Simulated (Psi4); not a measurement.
# BeF2 (SMILES [F][Be][F]) at HSE06/def2-TZVPPD

Aim: the vertical electron affinity of BeF2 at HSE06/def2-TZVPPD, from 2 runs. 

Program for the calculation: Psi4 1.11.

### 1 Starting point

BeF2: 3 atoms, total charge 0, spin state singlet. As SMILES, `[F][Be][F]`. The shape comes from GFN2-xTB, which is rough for such elements, and wasn't checked as a minimum.

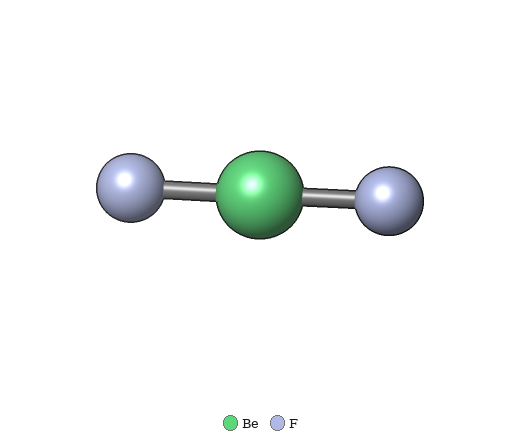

Viewed from a chosen angle; beryllium green, fluorine light blue.

### 2 The energy at HSE06/def2-TZVPPD

Contents of bef2.xyz:

```xyz
3
BeF2
Be    -0.002860    -0.001640    -0.000220
F     -0.015000    -0.019520     1.368760
F      0.017860     0.021150    -1.368540
```

Contents of run.py:

```python
import numpy as np
from ase.calculators.psi4 import Psi4
from ase.io import read

mol = read('bef2.xyz')
calc = Psi4(atoms=mol, method='hse06', basis='def2-TZVPPD', memory='1600MB', num_threads=1, charge=0, multiplicity=1, label='bef2')
calc.psi4.set_options({'puream': True, 'e_convergence': 1e-09, 'd_convergence': 1e-08, 'scf_type': 'pk', 'dft_radial_points': 99, 'dft_spherical_points': 590})
mol.calc = calc

print(f'energy: {mol.get_potential_energy():.6f} eV')
```

The run is started by

```console
python run.py
```

bef2.dat (excerpt; [...] marks lines left out):

```text
[...]
  Running in c1 symmetry.
[...]
  Nuclear repulsion =   43.489081223985373
[...]
  Multiplicity = 1
[...]
  Nalpha       = 11
  Nbeta        = 11
[...]
    Number of basis functions: 102
[...]
   @RKS iter   1:  -214.31288566893488   -6.30426e-01   7.42662e-03 DIIS/ADIIS
[...]
   @RKS iter   9:  -214.48787691764903   -5.05906e-12   3.01072e-09 DIIS
[...]
    Orbital Energies [Eh]
    ---------------------
    Doubly Occupied:
       1A    -24.742757     2A    -24.742673     3A     -4.086349
       4A     -1.191114     5A     -1.182061     6A     -0.486782
       7A     -0.474760     8A     -0.444032     9A     -0.444032
      10A     -0.419843    11A     -0.419843
[...]
  @RKS Final Energy:  -214.48787691764903
   => Energetics <=
    Nuclear Repulsion Energy =             43.4890812239853730
    One-Electron Energy =                -385.5102220248840013
    Two-Electron Energy =                 145.8582738284352445
    DFT Exchange-Correlation Energy =     -18.3250099451856201
    Empirical Dispersion Energy =           0.0000000000000000
    VV10 Nonlocal Energy =                  0.0000000000000000
    Total Energy =                       -214.4878769176490323
[...]
 Multipole Moments:
 ------------------------------------------------------------------------------------
     Multipole            Electronic (a.u.)      Nuclear  (a.u.)        Total (a.u.)
 ------------------------------------------------------------------------------------
 L = 1.  Multiply by 2.5417464519 to convert [e a0] to [Debye]
 Dipole X            :         -0.0106297            0.0017646           -0.0088651
 Dipole Y            :         -0.0060808            0.0010098           -0.0050710
 Dipole Z            :         -0.0010903            0.0001357           -0.0009545
 Magnitude           :                                                    0.0102575
[...]
```

On the terminal:

```text
energy: -5836.512416 eV
```

Wall time 23 s (1 thread of Intel Xeon Platinum 8259CL at 2.50GHz (Skylake/Cascade Lake), shared host); peak memory 0.74 GiB.

### 3 The doublet anion: energy and forces at UHSE06/def2-TZVPPD

Contents of job.py:

```python
import psi4

psi4.set_memory('1600 MB')
psi4.set_num_threads(1)
psi4.set_output_file('output.dat', False)

geom = psi4.geometry("""
-1 2
Be    -0.00540462    -0.00309915    -0.00041574
F     -0.02834589    -0.03688745     2.58658153
F      0.03375051     0.03996771    -2.58616579
units bohr
symmetry c1
no_reorient
no_com
""")

psi4.set_options({
    'basis': 'def2-TZVPPD',
    'reference': 'uks',
    'puream': True,
    'e_convergence': 1e-09,
    'd_convergence': 1e-08,
    'scf_type': 'pk',
    'dft_radial_points': 99,
    'dft_spherical_points': 590,
    'maxiter': 200,
})

energy_value, wavefunction = psi4.gradient("hse06", return_wfn=True)
psi4.oeprop(wavefunction, "WIBERG_LOWDIN_INDICES", "MAYER_INDICES", "DIPOLE", title="HSE06")
print('gradient / Eh bohr^-1')
print(energy_value.np.round(6))
print(f'energy = {wavefunction.energy():.10f} Eh')
```

The run is started by

```console
python job.py
```

output.dat (excerpt; [...] marks lines left out):

```text
[...]
  Running in c1 symmetry.
[...]
  Nuclear repulsion =   43.489081251038805
[...]
  Multiplicity = 2
[...]
  Nalpha       = 12
  Nbeta        = 11
[...]
    Number of basis functions: 102
[...]
   @UKS iter   1:  -214.21315609683251   -5.30696e-01   8.09814e-03 DIIS/ADIIS
[...]
   @UKS iter  12:  -214.47175527329142   -2.95586e-12   2.16451e-09 DIIS
[...]
   @S^2 Observed:                7.505827867E-01
[...]
  @UKS Final Energy:  -214.47175527329142
   => Energetics <=
    Nuclear Repulsion Energy =             43.4890812510388045
    One-Electron Energy =                -389.6860453150096646
    Two-Electron Energy =                 150.1503674093570169
    DFT Exchange-Correlation Energy =     -18.4251586186775498
    Empirical Dispersion Energy =           0.0000000000000000
    VV10 Nonlocal Energy =                  0.0000000000000000
    Total Energy =                       -214.4717552732914214
[...]
  -Total Gradient:
     Atom            X                  Y                   Z
    ------   -----------------  -----------------  -----------------
       1        0.000579201505     0.000334176209    -0.000296493499
       2       -0.000017050585     0.000170158247    -0.022545400568
       3       -0.000563016537    -0.000504829165     0.022841745975
[...]
 Multipole Moments:
 ------------------------------------------------------------------------------------
     Multipole            Electronic (a.u.)      Nuclear  (a.u.)        Total (a.u.)
 ------------------------------------------------------------------------------------
 L = 1.  Multiply by 2.5417464519 to convert [e a0] to [Debye]
 Dipole X            :          0.0168263            0.0270231            0.0438494
 Dipole Y            :          0.0097914            0.0153257            0.0251171
 Dipole Z            :         -0.0008998            0.0020787            0.0011789
 Magnitude           :                                                    0.0505474
[...]
```

On the terminal:

```text
gradient / Eh bohr^-1
[[ 5.7900e-04  3.3400e-04 -2.9600e-04]
 [-1.7000e-05  1.7000e-04 -2.2545e-02]
 [-5.6300e-04 -5.0500e-04  2.2842e-02]]
energy = -214.4717552733 Eh
```

It took 47 s on 1 thread of Intel Xeon Platinum 8259CL at 2.50GHz (Skylake/Cascade Lake), shared host; peak memory 0.73 GiB.

### 4 What came out

Level: HSE06/def2-TZVPPD.

```
                                         quantity          value
                       singlet BeF2: total energy  -214.48788 Eh
                      singlet BeF2: dipole moment         0.03 D
                        singlet BeF2: HOMO energy      -11.42 eV
                        singlet BeF2: LUMO energy       -1.05 eV
                      singlet BeF2: HOMO–LUMO gap       10.38 eV
                      doublet anion: total energy  -214.47176 Eh
doublet anion: HOMO energy (highest over α and β)        2.04 eV
 doublet anion: LUMO energy (lowest over α and β)        2.93 eV
                              doublet anion: ⟨S²⟩          0.751
          doublet anion: largest force on an atom     1.175 eV/Å
vertical electron affinity (to the doublet anion)      -0.439 eV
```

In words: The anion lies 0.44 eV (42.3 kJ/mol) above the neutral: the electron isn't bound at this level, and such a value depends on the basis. The HOMO (doublet anion) lies at positive energy, 2.04 eV; only total energies tell whether the electron is bound.
